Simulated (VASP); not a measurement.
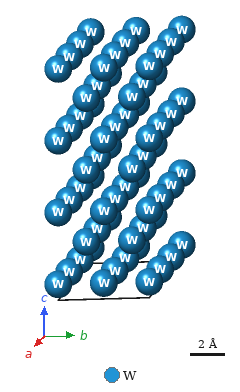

This is the input geometry for a relaxation of a slab of composition W. The picture is a spheres-only view of the 3 × 2 repeat of the cell, outlined in the plane, without the vacuum, seen slightly off an axis.

The run lets the atoms move in a fixed cell.

Level of theory: Kohn-Sham DFT of a periodic cell, PBE, VASP PAW PBE potentials, recommended (VASP 6.6.1).

Input file:
```
SYSTEM = W
  ALGO = Normal
  EDIFF = 1E-6
  EDIFFG = -0.005
  ENCUT = 520
  GGA = PE
  IBRION = 2
  ISIF = 2
  ISMEAR = 1
  KPAR = 8
  LASPH = .True.
  LCHARG = .False.
  LREAL = .False.
  LWAVE = .False.
  NELM = 60
  NSW = 40
  PREC = Accurate
  SIGMA = 0.2
```

Run as
```bash
cat potpaw_PBE.64/W_sv/POTCAR > POTCAR
mpirun -np 8 vasp_std > vasp.out
```

The structure:
```
W
1.0
     1.59200   -2.25143    0.00000
     1.59200    2.25143    0.00000
     0.00000    0.00000   28.50857
W
7
Direct
  0.00000 0.00000 0.26308
  0.50000 0.50000 0.34205
  0.00000 0.00000 0.42103
  0.50000 0.50000 0.50000
  0.00000 0.00000 0.57897
  0.50000 0.50000 0.65795
  0.00000 0.00000 0.73692
```

> What does the optimiser find from here?

The largest moves, 0.063 Å, are those of W atoms. The lattice vectors keep their values. Some distances before and after: W–W 2.757 → 2.694 Å, W–W 3.184 → 3.129 Å, W–W 2.757 → 2.766 Å. After 13 geometry steps the energy has fallen by 52.6 meV per cell of the calculation. The largest force component goes from 0.69 to 0.0022 eV/Å.

Step by step:

```csv
step,"E − E(0), meV/atom","largest force component, eV/Å"
0,0.00,0.6896
1,-6.53,0.2302
2,-6.55,0.2432
3,-7.25,0.0580
4,-7.28,0.0453
5,-7.33,0.0336
6,-7.42,0.0499
7,-7.36,0.1294
8,-7.43,0.0604
9,-7.46,0.0502
10,-7.51,0.0219
11,-7.51,0.0230
12,-7.51,0.0162
13,-7.52,0.0022
```

The end point in the same view:

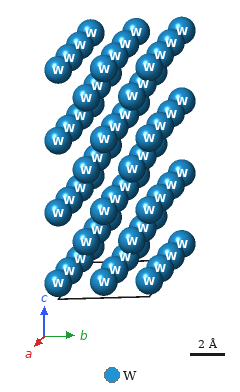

Cost: the PBE relaxation behind this (7 atoms in its input) took 19 min of wall time on 8 MPI ranks of Intel Xeon 6975P-C (Granite Rapids). The host was shared with other jobs, which can slow a run.
